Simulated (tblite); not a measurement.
## Run report: C$_{2}$H$_{7}$ClF$_{2}$Si$_{2}$, geometry relaxation

System: C$_{2}$H$_{7}$ClF$_{2}$Si$_{2}$.
Method: GFN2-xTB geometry optimisation, gas phase (tblite 0.8.0).

It belongs to a series of runs on one base structure; here: H on Si replaced by F.

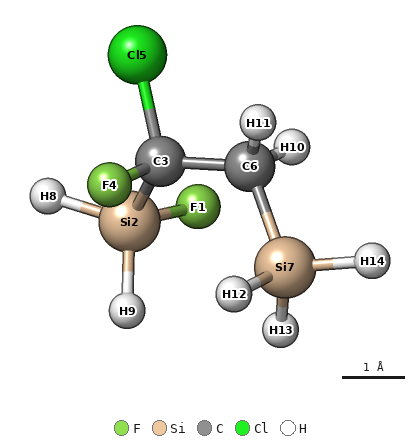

**Figure 1.** The structure as given in the input (ball-and-stick view, seen at a tilt; atoms are numbered from 1 in the order of the input).

Results in brief

```csv
quantity,value
outcome,converged
total energy,−690.9089 eV
hardware,"1 CPU thread, shared host"
wall time,0.8 s
peak memory,0.18 GiB
```

The input
```
{"job": {"kind": "relax", "xc": "GFN2-xTB", "basis": "xTB"}, "charge": 0, "multiplicity": 1}
F      2.316200    -0.396900    -1.260200
Si     1.310900     0.873100    -1.180200
C      0.448400     0.832600     0.490800
F     -0.555200     1.782900     0.467700
Cl     1.654500     1.395400     1.713900
C     -0.155500    -0.485900     0.989800
Si    -1.603600    -1.168100     0.037700
H      2.110900     2.116500    -1.391800
H      0.348200     0.743600    -2.289700
H      0.623500    -1.259100     1.039300
H     -0.513900    -0.344900     2.017800
H     -2.724600    -0.200000     0.018000
H     -1.195100    -1.457200    -1.342900
H     -2.065400    -2.432500     0.667400
```

The first line tells a small driver script what to run in tblite; the rest is the geometry in Å.

Command:
```bash
OMP_NUM_THREADS=1 python <driver script> task.json out
```

Output
```
step      E/eV     max force
  0    -690.76502    1.677
  1    -690.84709    0.607
  2    -690.86594    0.269
  3    -690.87254    0.201
  4    -690.87880    0.240
  5    -690.88366    0.169
  6    -690.88747    0.195
  7    -690.89031    0.149
  8    -690.89283    0.147
  9    -690.89536    0.119
 10    -690.89759    0.114
 11    -690.89891    0.088
 12    -690.89960    0.065
 13    -690.90019    0.062
 14    -690.90090    0.093
 15    -690.90169    0.102
 16    -690.90245    0.081
 17    -690.90304    0.053
 18    -690.90345    0.052
 19    -690.90375    0.049
 20    -690.90407    0.053
 21    -690.90448    0.060
 22    -690.90502    0.069
 23    -690.90558    0.072
 24    -690.90602    0.061
 25    -690.90630    0.048
 26    -690.90650    0.039
 27    -690.90667    0.037
 28    -690.90682    0.039
 29    -690.90696    0.041
 30    -690.90709    0.038
 31    -690.90720    0.035
 32    -690.90730    0.028
 33    -690.90740    0.032
 34    -690.90750    0.031
 35    -690.90759    0.034
 36    -690.90766    0.029
 37    -690.90772    0.018
 38    -690.90777    0.025
 39    -690.90784    0.033
 40    -690.90791    0.031
 41    -690.90796    0.022
 42    -690.90800    0.017
 43    -690.90803    0.021
 44    -690.90807    0.027
 45    -690.90813    0.032
 46    -690.90820    0.030
 47    -690.90825    0.023
 48    -690.90829    0.014
 49    -690.90832    0.014
 50    -690.90835    0.012
 51    -690.90839    0.016
 52    -690.90841    0.013
 53    -690.90844    0.014
 54    -690.90847    0.013
 55    -690.90851    0.016
 56    -690.90856    0.021
 57    -690.90861    0.016
 58    -690.90863    0.011
 59    -690.90865    0.011
 60    -690.90867    0.017
 61    -690.90872    0.028
 62    -690.90878    0.031
 63    -690.90884    0.021
 64    -690.90886    0.010
```

Trajectory as extended XYZ (Å, eV, eV/Å), 8 of the 65 frames kept, from step=0 to step=64
```
14
Properties=species:S:1:pos:R:3:forces:R:3 step=0 energy=-690.76502
F     2.3162   -0.3969   -1.2602   -0.3480   0.3870   0.1260
Si    1.3109    0.8731   -1.1802    0.7390   0.3830  -1.4560
C     0.4484    0.8326    0.4908   -0.6690  -0.6740   0.7960
F    -0.5552    1.7829    0.4677    0.0620  -0.0030   0.0860
Cl    1.6545    1.3954    1.7139    0.0500   0.1090   0.0320
C    -0.1555   -0.4859    0.9898    0.7650   0.2880   0.5340
Si   -1.6036   -1.1681    0.0377   -1.1820  -0.3390  -0.7220
H     2.1109    2.1165   -1.3918   -0.2890  -0.6510   0.3170
H     0.3482    0.7436   -2.2897    0.1800  -0.1300   0.3550
H     0.6235   -1.2591    1.0393    0.0050   0.3480  -0.0390
H    -0.5139   -0.3449    2.0178    0.2070   0.1240  -0.0400
H    -2.7246   -0.2000    0.0180    0.2770  -0.1990   0.0410
H    -1.1951   -1.4572   -1.3429    0.0150   0.0070   0.0380
H    -2.0654   -2.4325    0.6674    0.1900   0.3510  -0.0680
14
Properties=species:S:1:pos:R:3:forces:R:3 step=9 energy=-690.89536
F     2.2947   -0.3750   -1.2500   -0.0460  -0.0030   0.0100
Si    1.2998    0.8869   -1.2211    0.0170   0.0050  -0.0690
C     0.4241    0.8093    0.4968    0.0080   0.0890  -0.0770
F    -0.5697    1.7685    0.4980   -0.0910   0.0410   0.0230
Cl    1.6553    1.4049    1.6911    0.0710   0.0440   0.0170
C    -0.1478   -0.4885    1.0025   -0.0420  -0.0430  -0.0420
Si   -1.6287   -1.1637   -0.0033   -0.0090  -0.0140   0.0120
H     2.1308    2.0758   -1.3206   -0.0640  -0.0870   0.0490
H     0.3288    0.6902   -2.2892    0.0610  -0.0110   0.0690
H     0.6551   -1.2226    1.0321    0.0360  -0.0430  -0.0280
H    -0.4762   -0.3309    2.0328   -0.0230  -0.0410   0.0240
H    -2.7270   -0.1939    0.0135    0.0870  -0.0360  -0.0350
H    -1.1929   -1.4618   -1.3748   -0.0310   0.0390   0.0830
H    -2.0469   -2.3997    0.6701    0.0250   0.0610  -0.0360
14
Properties=species:S:1:pos:R:3:forces:R:3 step=18 energy=-690.90345
F     2.2654   -0.3966   -1.2350   -0.0280  -0.0040   0.0290
Si    1.2874    0.8783   -1.2163   -0.0100   0.0030  -0.0120
C     0.4089    0.8241    0.4994    0.0020   0.0310  -0.0340
F    -0.5959    1.7705    0.5224   -0.0210   0.0150  -0.0120
Cl    1.6645    1.4352    1.6654   -0.0070  -0.0040   0.0340
C    -0.1390   -0.4867    0.9976   -0.0040  -0.0190  -0.0040
Si   -1.6205   -1.1593   -0.0025   -0.0020   0.0020  -0.0200
H     2.1268    2.0576   -1.2836   -0.0070  -0.0140  -0.0240
H     0.3313    0.6635   -2.2885    0.0110   0.0150   0.0020
H     0.6735   -1.2113    1.0001    0.0230  -0.0310   0.0070
H    -0.4655   -0.3568    2.0322    0.0320  -0.0110   0.0390
H    -2.7034   -0.1796   -0.0095   -0.0020   0.0100   0.0100
H    -1.1953   -1.4480   -1.3738    0.0150  -0.0140  -0.0060
H    -2.0390   -2.3916    0.6699   -0.0010   0.0210  -0.0100
14
Properties=species:S:1:pos:R:3:forces:R:3 step=27 energy=-690.90667
F     2.2244   -0.4210   -1.1981    0.0040   0.0050  -0.0030
Si    1.2753    0.8756   -1.2121    0.0010   0.0000  -0.0070
C     0.4000    0.8325    0.5047    0.0010   0.0170  -0.0330
F    -0.6148    1.7685    0.5269   -0.0150  -0.0090   0.0060
Cl    1.6475    1.4532    1.6720    0.0030   0.0120   0.0240
C    -0.1283   -0.4894    0.9971    0.0070  -0.0110  -0.0040
Si   -1.6117   -1.1498   -0.0075   -0.0070  -0.0110   0.0010
H     2.1252    2.0456   -1.2953    0.0160  -0.0130  -0.0060
H     0.3335    0.6661   -2.2974   -0.0110   0.0070   0.0140
H     0.6889   -1.2089    0.9753    0.0290  -0.0170  -0.0140
H    -0.4311   -0.3831    2.0415   -0.0190   0.0120   0.0130
H    -2.6864   -0.1617   -0.0162   -0.0050   0.0120  -0.0010
H    -1.1811   -1.4506   -1.3752    0.0080   0.0030   0.0020
H    -2.0422   -2.3775    0.6622   -0.0130  -0.0080   0.0070
14
Properties=species:S:1:pos:R:3:forces:R:3 step=37 energy=-690.90772
F     2.2145   -0.4255   -1.1931   -0.0010  -0.0040  -0.0100
Si    1.2740    0.8776   -1.2109    0.0040   0.0000   0.0000
C     0.3967    0.8360    0.5050   -0.0130  -0.0070  -0.0080
F    -0.6297    1.7593    0.5284    0.0020  -0.0020  -0.0130
Cl    1.6310    1.4675    1.6807    0.0050   0.0070   0.0080
C    -0.1205   -0.4937    0.9923    0.0060   0.0040   0.0170
Si   -1.6105   -1.1509   -0.0064    0.0140   0.0060   0.0040
H     2.1438    2.0314   -1.3054    0.0060   0.0040   0.0060
H     0.3221    0.6742   -2.2882   -0.0060   0.0070   0.0000
H     0.7020   -1.2079    0.9640   -0.0020  -0.0030  -0.0120
H    -0.4202   -0.3909    2.0380   -0.0100  -0.0040   0.0150
H    -2.6768   -0.1528   -0.0189    0.0000  -0.0010  -0.0010
H    -1.1719   -1.4509   -1.3716   -0.0050  -0.0110  -0.0060
H    -2.0551   -2.3739    0.6640    0.0010   0.0050   0.0000
14
Properties=species:S:1:pos:R:3:forces:R:3 step=46 energy=-690.90820
F     2.2077   -0.4319   -1.2056   -0.0090  -0.0030  -0.0030
Si    1.2755    0.8775   -1.2086    0.0060   0.0010  -0.0070
C     0.3968    0.8361    0.5072   -0.0130  -0.0070  -0.0260
F    -0.6359    1.7537    0.5158    0.0110  -0.0010   0.0120
Cl    1.6199    1.4820    1.6869   -0.0140  -0.0040   0.0020
C    -0.1171   -0.4953    0.9943    0.0120   0.0100   0.0020
Si   -1.6076   -1.1503   -0.0064    0.0130   0.0050   0.0110
H     2.1566    2.0236   -1.3001   -0.0030  -0.0020   0.0070
H     0.3134    0.6891   -2.2801    0.0060   0.0060   0.0010
H     0.7064   -1.2082    0.9584   -0.0050  -0.0010   0.0040
H    -0.4151   -0.3982    2.0415   -0.0010  -0.0010  -0.0040
H    -2.6701   -0.1489   -0.0229   -0.0050   0.0050  -0.0040
H    -1.1725   -1.4615   -1.3702    0.0030  -0.0030  -0.0050
H    -2.0586   -2.3682    0.6676   -0.0010  -0.0070   0.0090
14
Properties=species:S:1:pos:R:3:forces:R:3 step=55 energy=-690.90851
F     2.1941   -0.4418   -1.2188   -0.0080   0.0080   0.0000
Si    1.2774    0.8786   -1.2098   -0.0030   0.0050   0.0030
C     0.3962    0.8358    0.5048   -0.0130  -0.0090  -0.0010
F    -0.6397    1.7500    0.5096    0.0030  -0.0050   0.0000
Cl    1.6074    1.4879    1.6922    0.0110   0.0000  -0.0010
C    -0.1142   -0.4966    0.9933    0.0090   0.0110   0.0050
Si   -1.6056   -1.1522   -0.0048    0.0120   0.0060   0.0090
H     2.1668    2.0195   -1.2885    0.0010  -0.0120  -0.0010
H     0.3112    0.7074   -2.2805    0.0080   0.0060  -0.0010
H     0.7101   -1.2090    0.9578   -0.0090   0.0090   0.0010
H    -0.4110   -0.3982    2.0409   -0.0020  -0.0040  -0.0090
H    -2.6639   -0.1466   -0.0289   -0.0080   0.0020  -0.0010
H    -1.1709   -1.4708   -1.3666    0.0070  -0.0050  -0.0110
H    -2.0588   -2.3646    0.6772   -0.0060  -0.0100   0.0070
14
Properties=species:S:1:pos:R:3:forces:R:3 step=64 energy=-690.90886
F     2.1691   -0.4515   -1.2330   -0.0030  -0.0060   0.0020
Si    1.2747    0.8839   -1.2103    0.0040  -0.0010  -0.0030
C     0.3919    0.8367    0.5036    0.0030   0.0060  -0.0030
F    -0.6462    1.7479    0.5090   -0.0030  -0.0030   0.0030
Cl    1.6031    1.4935    1.6898    0.0060  -0.0010   0.0030
C    -0.1126   -0.4966    0.9936   -0.0020   0.0070   0.0000
Si   -1.6021   -1.1577   -0.0029    0.0000  -0.0030  -0.0020
H     2.1885    2.0057   -1.2749    0.0020   0.0030   0.0000
H     0.3136    0.7432   -2.2897   -0.0070   0.0010   0.0070
H     0.7146   -1.2053    0.9592   -0.0070   0.0020   0.0010
H    -0.4121   -0.3995    2.0402    0.0060   0.0050   0.0040
H    -2.6599   -0.1510   -0.0373    0.0010  -0.0020  -0.0040
H    -1.1614   -1.4882   -1.3605    0.0000  -0.0010  -0.0030
H    -2.0617   -2.3616    0.6910    0.0000  -0.0060  -0.0030
```

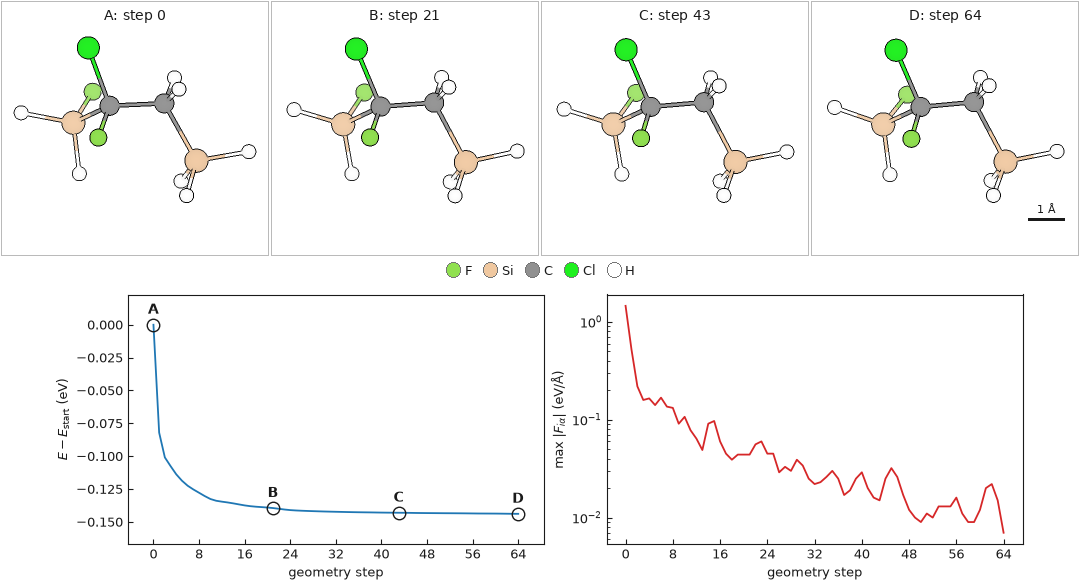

**Figure 2.** Frames of the relaxation (ball-and-stick view, seen at a tilt) above the curves, on which the letters mark them (steps are counted from 0).

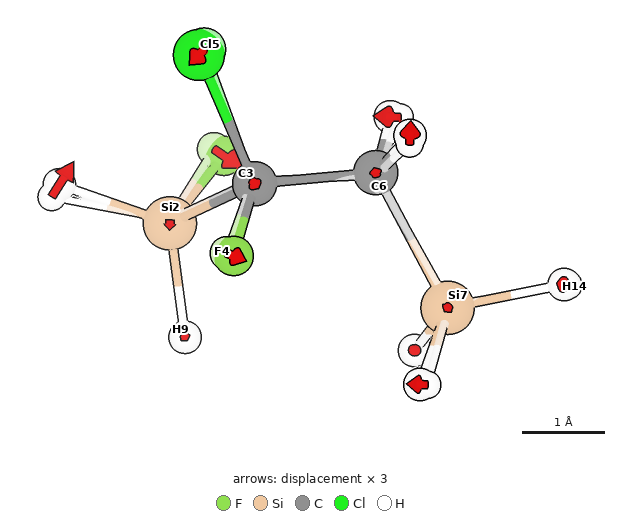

**Figure 3.** Start (faint) and end (solid) with the displacements as red arrows, magnified 3 times (ball-and-stick view, seen at a tilt). The two geometries are laid on each other by the best rigid fit. The energy falls by 0.144 eV in 64 geometry steps. Largest force component: 1.5 eV/Å at the start, 0.007 eV/Å at the end. The atom that moves furthest after the best rigid fit is H8 (0.18 Å). Largest moves by element: H 0.18 Å, F 0.16 Å, Cl 0.11 Å, C 0.06 Å, Si 0.05 Å. Among the contacts that change: C6–Si7 1.862 → 1.910 Å, Si2–C3 1.881 → 1.928 Å, Si2–H8 1.494 → 1.448 Å, C3–C6 1.534 → 1.507 Å. Among the angles that change: H8–Si2–H9 108.4° → 117.4°, F1–Si2–C3 108.1° → 104.3°, C3–C6–Si7 117.0° → 113.4°. (Atoms are counted from 1 in the order of the input.)

Hardware used: one thread of Arm Neoverse N1. The machine was shared with other jobs.
